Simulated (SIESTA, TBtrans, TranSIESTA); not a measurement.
# Green-function transport: 2 W atoms in a Cr chain, part 3 of 4

How does 2 W atoms in a Cr chain carry current as the voltage rises? The current runs along the third cell vector; the first and last atoms are layers of the leads.

SIESTA 5.4.2, TranSIESTA 5.4.2 and TBtrans 5.4.2; LDA, numerical atomic orbitals (SZP), PseudoDojo norm-conserving files converted to PSML; Green functions with half-infinite leads (the session's first sound run).

So far, conductance (G₀): step 4 (transmission at zero bias) 1.48.

**5. The open system under bias**

This step: LDA, numerical atomic orbitals (SZP), PseudoDojo norm-conserving files converted to PSML; open system by non-equilibrium Green functions (TranSIESTA 5.4.2).

The lower lead's level is set to +0.125 eV and the upper one's to -0.125 eV. The run starts from the density of the voltage before, since a large jump in bias often fails to converge.

DEV.fdf

```
SystemLabel DEV
NumberOfAtoms 14
NumberOfSpecies 2
%block ChemicalSpeciesLabel
  1 24 Cr
  2 74 W
%endblock ChemicalSpeciesLabel
LatticeConstant 1.0 Ang
%block LatticeVectors
  9.000000 0.000000 0.000000
  0.000000 9.000000 0.000000
  0.000000 0.000000 33.174000
%endblock LatticeVectors
AtomicCoordinatesFormat Ang
%block AtomicCoordinatesAndAtomicSpecies
  4.500000 4.500000 1.200000 1
  4.500000 4.500000 3.600000 1
  4.500000 4.500000 6.000000 1
  4.500000 4.500000 8.400000 1
  4.500000 4.500000 10.800000 1
  4.500000 4.500000 13.200000 1
  4.500000 4.500000 15.462000 2
  4.500000 4.500000 17.712000 2
  4.500000 4.500000 19.974000 1
  4.500000 4.500000 22.374000 1
  4.500000 4.500000 24.774000 1
  4.500000 4.500000 27.174000 1
  4.500000 4.500000 29.574000 1
  4.500000 4.500000 31.974000 1
%endblock AtomicCoordinatesAndAtomicSpecies
%block DM.InitSpin
  1 4.00
  2 4.00
  3 4.00
  4 4.00
  5 4.00
  6 4.00
  9 4.00
  10 4.00
  11 4.00
  12 4.00
  13 4.00
  14 4.00
%endblock DM.InitSpin
XC.Functional LDA
XC.Authors PW92
PAO.BasisSize SZP
PAO.EnergyShift 0.01 Ry
PAO.SplitNorm 0.15
Mesh.Cutoff 300 Ry
ElectronicTemperature 300 K
Spin polarized
MaxSCFIterations 120
SCF.MustConverge true
SCF.DM.Tolerance 0.002
SCF.H.Tolerance 0.03 eV
TS.SCF.DM.Tolerance 0.0001
TS.SCF.H.Tolerance 3.675e-04 Ry
SCF.Mixer.Method Pulay
SCF.Mixer.Weight 0.05
SCF.Mixer.History 4
WriteMullikenPop 1
%block kgrid.MonkhorstPack
  1 0 0 0.0
  0 1 0 0.0
  0 0 5 0.0
%endblock kgrid.MonkhorstPack
%block TS.Elecs
  Left
  Right
%endblock TS.Elecs
%block TS.Elec.Left
  HS ELEC.TSHS
  DM-init bulk
  chemical-potential Left
  semi-inf-direction -A3
  electrode-position 1
  bulk true
  Eta 0.0001 eV
  Out-of-core true
  tbt.Out-of-core false
%endblock TS.Elec.Left
%block TS.Elec.Right
  HS ELEC.TSHS
  DM-init bulk
  chemical-potential Right
  semi-inf-direction +A3
  electrode-position end -1
  bulk true
  Eta 0.0001 eV
  Out-of-core true
  tbt.Out-of-core false
%endblock TS.Elec.Right
%block TS.ChemPots
  Left
  Right
%endblock TS.ChemPots
%block TS.ChemPot.Left
  mu V/2
  contour.eq
    begin
      C-Left
      T-Left
    end
%endblock TS.ChemPot.Left
%block TS.Contour.C-Left
  part circle
  from -100.0 eV + V/2 to -10 kT + V/2
  points 40
  method g-legendre
%endblock TS.Contour.C-Left
%block TS.Contour.T-Left
  part tail
  from prev to inf
  points 10
  method g-fermi
%endblock TS.Contour.T-Left
%block TS.ChemPot.Right
  mu -V/2
  contour.eq
    begin
      C-Right
      T-Right
    end
%endblock TS.ChemPot.Right
%block TS.Contour.C-Right
  part circle
  from -100.0 eV - V/2 to -10 kT - V/2
  points 40
  method g-legendre
%endblock TS.Contour.C-Right
%block TS.Contour.T-Right
  part tail
  from prev to inf
  points 10
  method g-fermi
%endblock TS.Contour.T-Right
TS.Elecs.Neglect.Principal true
TS.Contours.Eq.Pole 2.5 eV
%block TS.Contours.nEq
  neq
%endblock TS.Contours.nEq
%block TS.Contour.nEq.neq
  part line
  from -|V|/2 - 5 kT to |V|/2 + 5 kT
  delta 0.02 eV
  method mid-rule
%endblock TS.Contour.nEq.neq
SaveElectrostaticPotential true
DM.UseSaveDM true
SolutionMethod transiesta
TS.Voltage 0.25 eV
TS.SCF.dQ.Converge false
TS.Contours.nEq.Eta 0.005 eV
```

Command:

```console
$ OMP_NUM_THREADS=1 mpirun -n 4 siesta DEV.fdf > main.scf0.25.out
```

What it wrote:

```text
[set-up: chosen lines alone; mixer, timer, moment and ruler lines and repeats of a warning are left out throughout]
                           *  WELCOME TO SIESTA  *
reinit: Reading from file DEV.fdf
reinit: System Label: DEV
Semicore shell(s) with  8 electrons included in the valence for Cr
Semicore shell(s) with  8 electrons included in the valence for W
# WARNING: This information might be incomplete!
siesta: System type = chain
initatomlists: Number of atoms, orbitals, and projectors:     14   182   280
redata: Spin configuration                          = collinear
redata: Mesh Cutoff                                 =   300.0000 Ry
redata: Max. number of SCF Iter                     =      120
Total number of electrons:   196.000000
siesta: k-grid: Number of k-points = 3
ts: Voltage                                         =    0.2500 Volts
ts: Electronic temperature                          =  300.000000 K
ts: Solution method                                 =    BTD
ts:           >> Electrodes <<
ts: >> Left
ts:   Semi-infinite direction for electrode         = negative wrt. E3
ts:   Chemical shift                                =    0.125000 eV
ts:   Electronic temperature                        =  300.000000 K
ts:   Bulk H, S in electrode region                 =    T
ts: >> Right
ts:   Semi-infinite direction for electrode         = positive wrt. E3
ts:   Chemical shift                                =   -0.125000 eV
ts:   Electronic temperature                        =  300.000000 K
ts:   Bulk H, S in electrode region                 =    T
ts:            >> Residual contour <<
ts:    Number of poles                              =   16
ts:    Number of poles                              =   16
ts:          >> Equilibrium contour <<
ts:         >> non-Equilibrium contour <<
 Left principal cell is perfect!
 Right principal cell is perfect!
Attempting to read DM, EDM from TSDE file... Succeeded...
                     *  WELCOME TO TRANSIESTA  *
InitMesh: MESH = 96 x 96 x 360 = 3317760
InitMesh: Mesh cutoff (required, used) =   300.000   314.456 Ry
[...]
transiesta: Charge distribution, target =    196.00000
Total charge                  [Q]  :    125.33388     70.65985    195.99373
Device                        [D]  :     48.81835     34.54580
Left                          [E1] :    37.62498     17.73428
Left                 / device [C1] :     0.42426      0.21090
Right                         [E2] :    37.62498     17.73428
Right                / device [C2] :     0.42425      0.21090
Other                         [O]  :      0.41705      0.22369
Excess charge                [dQ]  : -6.26987E-03
ts-q:         D        E1        C1        E2        C2         dQ    Qup-Qdn
ts-q:    85.396    55.359     0.649    55.359     0.599  0.200E+01  0.567E+02
[...]
iscf     Eharris(eV)        E_KS(eV)     FreeEng(eV)     dDmax    Ef(eV) dHmax(eV)
ts-scf:    1   -40077.420877   -40110.139452   -40110.139452  0.345069 -3.365555 24.102531
ts-q:    75.563    55.359     0.512    55.359     0.185 -0.838E+01  0.569E+02
ts-scf:    2   -39230.246236   -39919.219439   -39919.219439  0.466849 -3.365555 79.883753
ts-q:    82.409    55.359     0.650    55.359     0.608 -0.974E+00  0.544E+02
ts-scf:    3   -40205.527403   -40110.936336   -40110.936336  0.462941 -3.365555 11.686245
ts-q:    82.780    55.359     0.649    55.359     0.609 -0.603E+00  0.545E+02
ts-scf:    4   -40117.431891   -40114.053204   -40114.053204  0.018007 -3.365555  7.520982
ts-q:    82.960    55.359     0.647    55.359     0.612 -0.423E+00  0.546E+02
ts-scf:    5   -40116.690678   -40115.315388   -40115.315388  0.018167 -3.365555  5.136029
[... cut ...]
[...]
ts-q:    83.377    55.359     0.637    55.359     0.629  0.141E-02  0.550E+02
ts-scf:   15   -40117.382111   -40117.407282   -40117.407282  0.002455 -3.365555  0.065531
ts-q:    83.374    55.359     0.636    55.359     0.629 -0.125E-02  0.550E+02
ts-scf:   16   -40117.377494   -40117.392464   -40117.392464  0.000871 -3.365555  0.041522
ts-q:    83.374    55.359     0.637    55.359     0.628 -0.143E-02  0.550E+02
ts-scf:   17   -40117.380392   -40117.386448   -40117.386448  0.000672 -3.365555  0.036557
ts-q:    83.372    55.359     0.637    55.359     0.628 -0.385E-02  0.550E+02
ts-scf:   18   -40117.345473   -40117.366053   -40117.366053  0.002179 -3.365555  0.016270
ts-q:    83.373    55.359     0.637    55.359     0.628 -0.314E-02  0.550E+02
ts-scf:   19   -40117.375846   -40117.370921   -40117.370921  0.000325 -3.365555  0.018734
ts-q:    83.372    55.359     0.637    55.359     0.628 -0.349E-02  0.550E+02
ts-scf:   20   -40117.365353   -40117.368150   -40117.368150  0.000661 -3.365555  0.015055
ts-q:    83.370    55.359     0.637    55.359     0.628 -0.550E-02  0.550E+02
ts-scf:   21   -40117.358387   -40117.363337   -40117.363337  0.002258 -3.365555  0.017953
ts-q:    83.372    55.359     0.637    55.359     0.628 -0.329E-02  0.550E+02
ts-scf:   22   -40117.391876   -40117.377529   -40117.377529  0.001427 -3.365555  0.011835
ts-q:    83.372    55.359     0.637    55.359     0.628 -0.398E-02  0.550E+02
ts-scf:   23   -40117.376818   -40117.377196   -40117.377196  0.000565 -3.365555  0.007915
ts-q:    83.372    55.359     0.637    55.359     0.628 -0.418E-02  0.550E+02
ts-scf:   24   -40117.374299   -40117.375756   -40117.375756  0.000305 -3.365555  0.005289
ts-q:    83.372    55.359     0.637    55.359     0.628 -0.413E-02  0.550E+02
ts-scf:   25   -40117.375669   -40117.375710   -40117.375710  0.000206 -3.365555  0.005021
ts-q:    83.371    55.359     0.637    55.359     0.628 -0.426E-02  0.550E+02
ts-scf:   26   -40117.367741   -40117.371731   -40117.371731  0.000717 -3.365555  0.005231
ts-q:    83.372    55.359     0.637    55.359     0.628 -0.398E-02  0.550E+02
ts-scf:   27   -40117.369647   -40117.370678   -40117.370678  0.000233 -3.365555  0.002889
ts-q:    83.372    55.359     0.637    55.359     0.628 -0.405E-02  0.550E+02
ts-scf:   28   -40117.369463   -40117.370073   -40117.370073  0.000111 -3.365555  0.003355
ts-q:    83.372    55.359     0.637    55.359     0.628 -0.397E-02  0.550E+02
ts-scf:   29   -40117.369566   -40117.369816   -40117.369816  0.000095 -3.365555  0.002352
SCF Convergence by DM+H criterion
max |DM_out - DM_in|         :     0.0000945675
max |H_out - H_in|      (eV) :     0.0023520395
     Q(TS) - Q(dev)          :    -0.0039668561
SCF cycle converged after 29 iterations
[...]
siesta: E_KS(eV) =           -33085.9001
[...]
Max    2.532308    constrained
[...]
Max    2.532308    constrained
[...]
transiesta: Charge distribution, target =    196.00000
Total charge                  [Q]  :    125.50876     70.48728    195.99603
Device                        [D]  :     49.00766     34.36409
Left                          [E1] :    37.62498     17.73428
Left                 / device [C1] :     0.42816      0.20888
Right                         [E2] :    37.62498     17.73428
Right                / device [C2] :     0.40593      0.22205
Other                         [O]  :      0.41705      0.22369
Excess charge                [dQ]  : -3.96686E-03
[...]
siesta: Final energy (eV):
siesta:  Band Struct. =   -6216.284699
siesta:       Kinetic =   13995.531514
siesta:       Hartree =   25489.914811
siesta:         Edftu =       0.000000
siesta:       Eso     =       0.000000
siesta:    Ext. field =       0.000000
siesta:         Exch. =   -4742.945798
siesta:         Corr. =    -423.829313
siesta:     Bulk bias =       0.000000
siesta:   Exch.-corr. =   -5166.775111
siesta:  Ion-electron =  -66187.471836
siesta:       Ion-ion =   -1217.099460
siesta:       Ekinion =       0.000000
siesta: D3 dispersion =       0.000000
siesta:         Total =  -33085.900082
ts:         E-dN  =       1.633268
ts:     Band Stru =   -2649.590749
ts:       Kinetic =    5405.982465
ts:      Ion-elec =  -64629.392521
ts:         Total =  -40117.369816
siesta:         Fermi =      -3.365555
siesta: Atomic forces (eV/Ang):
siesta:      1    0.000000    0.000000   -0.063744
siesta:      2    0.000000    0.000000    0.001273
siesta:      3    0.000000    0.000000   -0.060654
siesta:      4    0.000000    0.000000    0.548930
siesta:      5    0.000000    0.000000    0.455396
siesta:      6   -0.000000    0.000000    2.317661
siesta:      7    0.000000   -0.000000   -1.345035
siesta:      8   -0.000000   -0.000000    1.396745
siesta:      9    0.000000    0.000000   -2.532308
siesta:     10    0.000000    0.000000   -1.240020
siesta:     11    0.000000    0.000000    0.433701
siesta:     12    0.000000    0.000000    0.075584
siesta:     13    0.000000    0.000000   -0.002238
siesta:     14    0.000000    0.000000   -0.059078
siesta: ----------------------------------------
siesta:    Tot    0.000000    0.000000   -0.073788
[...]
WARNING: BASIS_ENTHALPY and BASIS_HARRIS_ENTHALPY files are deprecated. They will be removed in future releases.
[...]
Mulliken Atomic Populations:
Atom #   charge [q] valence [e]      Sz [e]  Species
     1    -0.000000   14.000000    5.021014  Cr
     2    -0.000000   14.000000    5.021014  Cr
     3     0.001203   13.998797    5.021339  Cr
     4     0.000647   13.999353    5.033648  Cr
     5    -0.013923   14.013923    4.876538  Cr
     6    -0.321534   14.321534    3.478863  Cr
     7     0.337583   13.662417   -1.001475  W
     8     0.336966   13.663034   -1.046309  W
     9    -0.319037   14.319037    3.616342  Cr
    10    -0.024320   14.024320    4.921192  Cr
    11     0.005419   13.994581    5.015848  Cr
    12     0.000963   13.999037    5.021442  Cr
    13     0.000000   14.000000    5.021014  Cr
    14     0.000000   14.000000    5.021014  Cr
-------------------------------------------
 Total     0.003967               55.021483
[...]
dhscf: Vacuum level (max, mean) =    0.177924    0.052566 eV
[...]
Job completed
Job completed
```

Elapsed: 24 s, on 4 MPI ranks of Arm Neoverse V1, shared host; peak memory 1.2 GiB.

This step gave:

* excess charge of the open region: -0.00397 e

The potential energy less that at 0 V, bias 0.25 V oscillates, so the rows of the table below give means over windows of 2.5 Å about each position, cut where the curve ends. Its maxima inside the range that stand out by 2 % of the span (Å: eV): 9.2: 0.133, 12.1: 0.0735, 13.4: 0.0729, 15.6: 0.183, 17.7: 0.192, 19.9: 0.118, 22.1: 0.0538, 27.6: -0.113. Its minima: 5.3: 0.115, 11.1: 0.0463, 12.7: 0.0599, 14.2: 0.0456, 16.7: 0.0964, 18.9: 0.0398, 21.1: -0.0862, 24.1: -0.147.

Electrostatic, mean over the points within 1.5 Å of the atoms' projections. The potential energy less that at 0 V, bias 0.25 V by z; means over each step:

| z (Å) | potential energy less that at 0 V, bias 0.25 V (eV) |
| --- | --- |
| 0.0 | 0.123 |
| 2.5 | 0.119 |
| 5.0 | 0.115 |
| 7.5 | 0.122 |
| 10.0 | 0.0941 |
| 12.5 | 0.0658 |
| 15.0 | 0.105 |
| 17.5 | 0.121 |
| 20.0 | 0.0373 |
| 22.5 | -0.0248 |
| 25.0 | -0.133 |
| 27.5 | -0.114 |
| 30.0 | -0.117 |
| 32.5 | -0.123 |

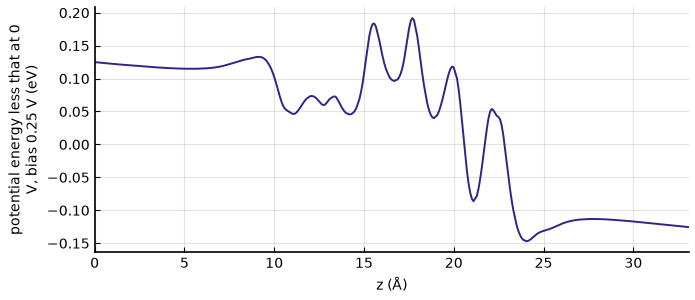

Potential energy less that at 0 V, bias 0.25 V, plotted against z.

Mulliken moment by atom:

| atom | Mulliken moment (μB) |
| --- | --- |
| Cr1 | 5.02 |
| Cr2 | 5.02 |
| Cr3 | 5.02 |
| Cr4 | 5.03 |
| Cr5 | 4.88 |
| Cr6 | 3.48 |
| W7 | -1.00 |
| W8 | -1.05 |
| Cr9 | 3.62 |
| Cr10 | 4.92 |
| Cr11 | 5.02 |
| Cr12 | 5.02 |
| Cr13 | 5.02 |
| Cr14 | 5.02 |

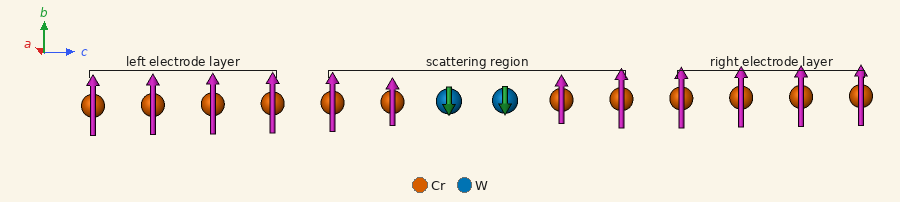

Mulliken moment as arrows, the longest 5.03 μB. Up and down stand for the sign. Arrows give size and sign along the axis of quantisation, drawn up and down the page. Each arrow also spans its atom, so small moments look longer than they are. The two directions have two colours.

The open region is not held to a fixed charge; it ends 0.0040 electron under neutrality, which is small. Over a third of the bias falls in the electrode layers or within 2 Å of them; a longer scattering region was not tried.

**6. Transmission and current under bias**

This step: LDA, numerical atomic orbitals (SZP), PseudoDojo norm-conserving files converted to PSML; open system by non-equilibrium Green functions (TBtrans 5.4.2).

The transmission is formed anew from the Hamiltonian under bias, and the current is its integral weighted by the difference of the leads' Fermi functions.

TBT.fdf

```
TS.Voltage 0.25 eV
%block TBT.k
  1 0 0 0.0
  0 1 0 0.0
  0 0 1 0.0
%endblock TBT.k
%block TBT.Contour.line
  from -2.0125 eV to 2.0125 eV
  delta 0.025 eV
  method mid-rule
%endblock TBT.Contour.line
TBT.T.Bulk true
TBT.DOS.Gf true
TBT.T.Eig 3
TBT.Elecs.Eta 0.0001 eV
TBT.DOS.A true
TBT.Current.Orb true
%include DEV.fdf
```

Command:

```console
$ OMP_NUM_THREADS=1 mpirun -n 4 tbtrans TBT.fdf > main.tbt0.25.out
```

What it wrote:

```text
[set-up: chosen lines alone; mixer, timer, moment and ruler lines and repeats of a warning are left out throughout]
                           *  WELCOME TO TBtrans  *
reinit: Reading from file TBT.fdf
reinit: System Label: DEV
tbt: Number of transport k-points = 1
tbt: Electronic temperature (reference)             =  300.0000 K
tbt: Voltage                                        =    0.2500 Volts
tbt:           >> Electrodes <<
tbt: >> Left
tbt:   Chemical shift                               =    0.125000 eV
tbt:   Electronic temperature                       =  300.000000 K
tbt:   Electrode self-energy imaginary Eta          =  0.1000E-03 eV
tbt: >> Right
tbt:   Chemical shift                               =   -0.125000 eV
tbt:   Electronic temperature                       =  300.000000 K
tbt:   Electrode self-energy imaginary Eta          =  0.1000E-03 eV
ts:              >> TBtrans contour <<
 Left principal cell is perfect!
 Right principal cell is perfect!
Region (6): [A]-device
  [ 5 -- 10 ]
  [ 1 -- 4 ]
  [ 5 -- 7 ]
  [ 11 -- 14 ]
  [ 8 -- 10 ]
Region (3): [TRI] device region
tbt: [memory] sum of electrode and sparse: 645.805 kB
tbt: Estimated file size of DEV.TBT_UP.nc: 2.929 MB
[...]
Currents (ensure entire Fermi function window):
Left -> Right, V [V] / I [A]: 0.250000     V / 0.200805E-04 A
Left -> Right, V [V] / P [W]: 0.250000     V / -.311448E-05 W
[...]
tbt: Estimated file size of DEV.TBT_DN.nc: 2.929 MB
[...]
Currents (ensure entire Fermi function window):
Left -> Right, V [V] / I [A]: 0.250000     V / 0.104360E-05 A
Left -> Right, V [V] / P [W]: 0.250000     V / -.555091E-07 W
```

It took 2.3 s on 4 MPI ranks; peak memory 0.2 GiB.

This step gave:

```yaml
transmission_of_spin_up: 2.522
transmission_of_spin_down: 0.04186
current: 2.11e-5 A, both spins
```

Each spin; bias 0.25 V. Transmission against energy, zero at the mean Fermi level:

| energy (eV) | up | down |
| --- | --- | --- |
| -2.0000 | 2.96 | 0.718 |
| -1.7500 | 3.68 | 0.986 |
| -1.5000 | 3.81 | 0.991 |
| -1.3250 | 3.89 | 0.994 |
| -1.2500 | 3.90 | 0.993 |
| -1.0000 | 3.91 | 0.973 |
| -0.9500 | 3.93 | 0.965 |
| -0.7500 | 3.72 | 0.909 |
| -0.5000 | 3.52 | 0.738 |
| -0.2500 | 2.73 | 0.310 |
| 0.0000 | 2.52 | 0.0419 |
| 0.2500 | 0.662 | 0.601 |
| 0.5000 | 0.846 | 0.905 |
| 0.7500 | 0.792 | 1.95 |
| 1.0000 | 0.639 | 3.47 |
| 1.1250 | 2.42 | 3.64 |
| 1.2000 | 2.21 | 3.65 |
| 1.2500 | 2.04 | 3.65 |
| 1.5000 | 1.24 | 3.60 |
| 1.7500 | 0.715 | 3.50 |
| 2.0000 | 0.456 | 2.57 |

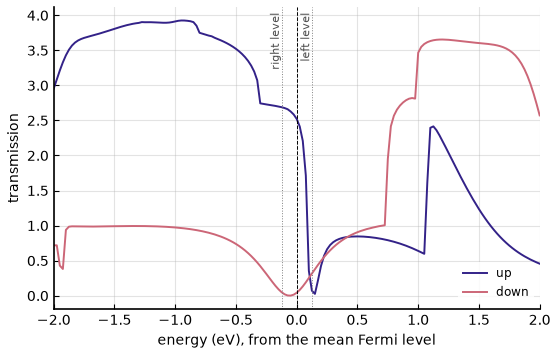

Transmission, plotted against energy.

The current is 21.1 μA for both spins, so I/V is 1.09 G0. TBtrans prints each spin apart.

(Part 3 of 4 ends here.)

[Logs are printed without paths, hosts, clocks, repeated set-up lines and the standing remarks that a program may print on its own settings, such as how far it seeks lower states.]

[Hosts, paths, dates, database ids (printed as entryN), source tags and the programs' standing remarks are cut or masked in the printed files.]

[The hand estimate by Mott's formula is printed only where it lies within 25 % of the full integral.]
